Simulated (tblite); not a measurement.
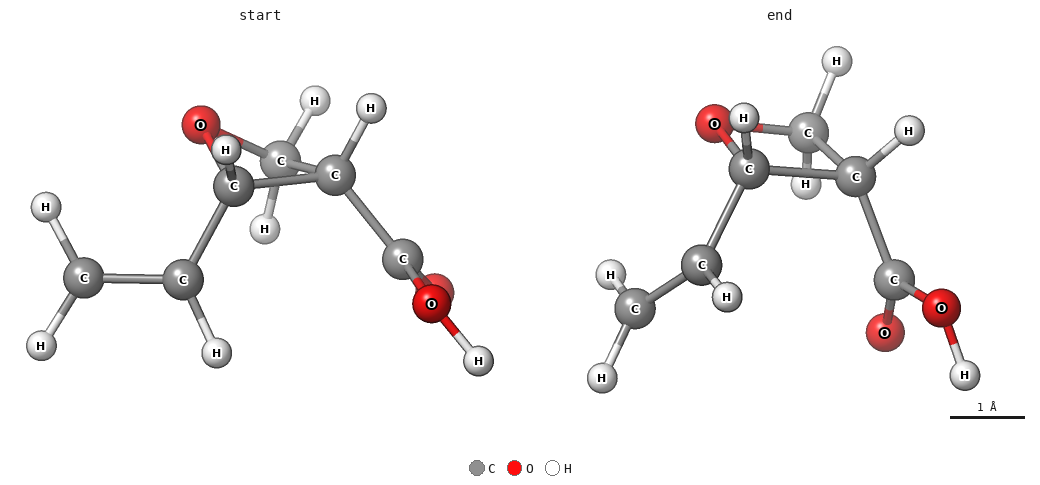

The structure of C$_{6}$H$_{8}$O$_{3}$ before (left) and after (right) a relaxation, at one scale.

The picture is a ball-and-stick view, seen at a tilt.

The calculation used GFN2-xTB geometry optimisation, gas phase (tblite). 

### Summarise the run.

Over 106 geometry steps the energy falls by 116.0 kJ/mol. The largest move after the best rigid fit is that of an H atom, 1.49 Å. By element the largest moves are H 1.49 Å, O 1.09 Å, C 0.61 Å. Near-neighbour distances that change, for instance: C–O 1.267 → 1.200 Å, C–C 1.494 → 1.557 Å, C–O 1.395 → 1.339 Å, C–C 1.443 → 1.496 Å. Bond angles that change, for instance: C–C–H 126.5° → 114.1°, C–O–H 121.6° → 110.4°, C–C–O 122.0° → 111.2°. Among other motions, torsion angles change about C–C by about 45°, C–C by about 30°, C–C by about 25°.

The GFN2-xTB geometry optimisation behind this (17 atoms in its input) took 2.1 s of wall time on one thread of Intel Xeon at 2.5 GHz, with a peak memory of 0.18 GiB. The host was shared with other jobs, which can slow a run.
